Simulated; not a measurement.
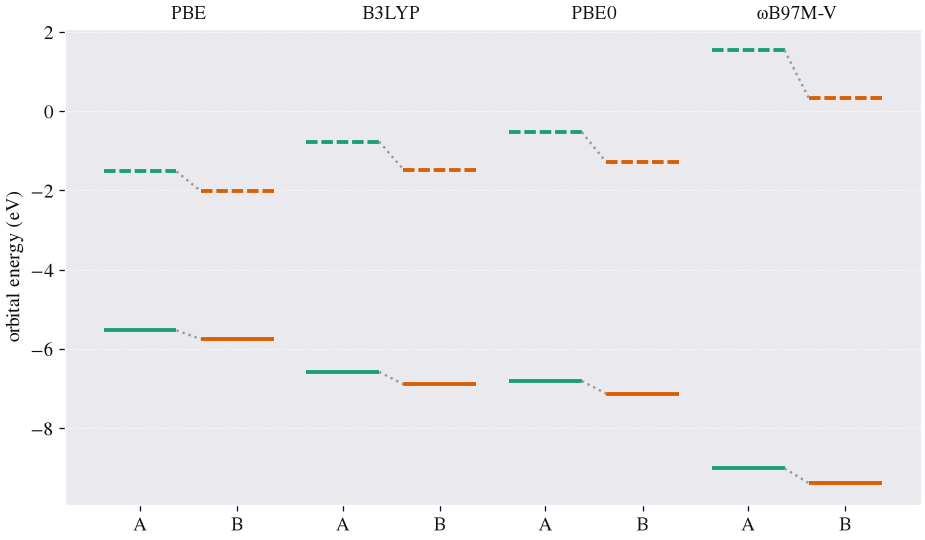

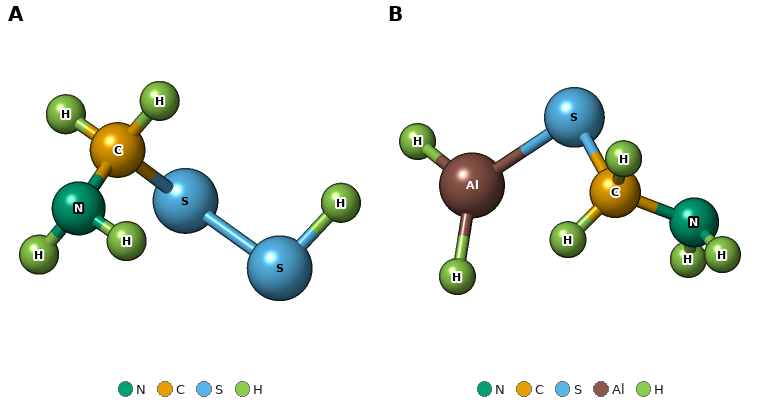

One change: A, CH₅NS₂ (SMILES NCSS), becomes B, CH₆AlNS (SMILES NC[S][AlH2]). SH on S is replaced by AlH₂. HOMO (solid) and LUMO (dashed) computed in def2-TZVPP at PBE0-D4/def2-TZVP geometries, both minima by their frequencies, gas phase. Empty levels above zero depend strongly on the basis.

**What does the change do to HOMO and LUMO?**

PBE: the HOMO falls by 0.22 eV, the LUMO falls by 0.50 eV, and the separation goes from 4.01 to 3.73 eV. B3LYP: the HOMO falls by 0.31 eV, the LUMO falls by 0.70 eV, and the separation goes from 5.81 to 5.42 eV. PBE0: the HOMO falls by 0.32 eV, the LUMO falls by 0.76 eV, and the separation goes from 6.28 to 5.84 eV. ωB97M-V: the HOMO falls by 0.37 eV, the LUMO falls by 1.21 eV, and the separation goes from 10.55 to 9.71 eV.

**Do the functionals agree on the effect?**

They agree on the direction for both levels; the HOMO shift lies between −0.37 and −0.22 eV and the LUMO shift between −1.21 and −0.50 eV, while the separations themselves differ by up to 6.5 eV between functionals.

Caveats: one conformer of each flexible molecule.
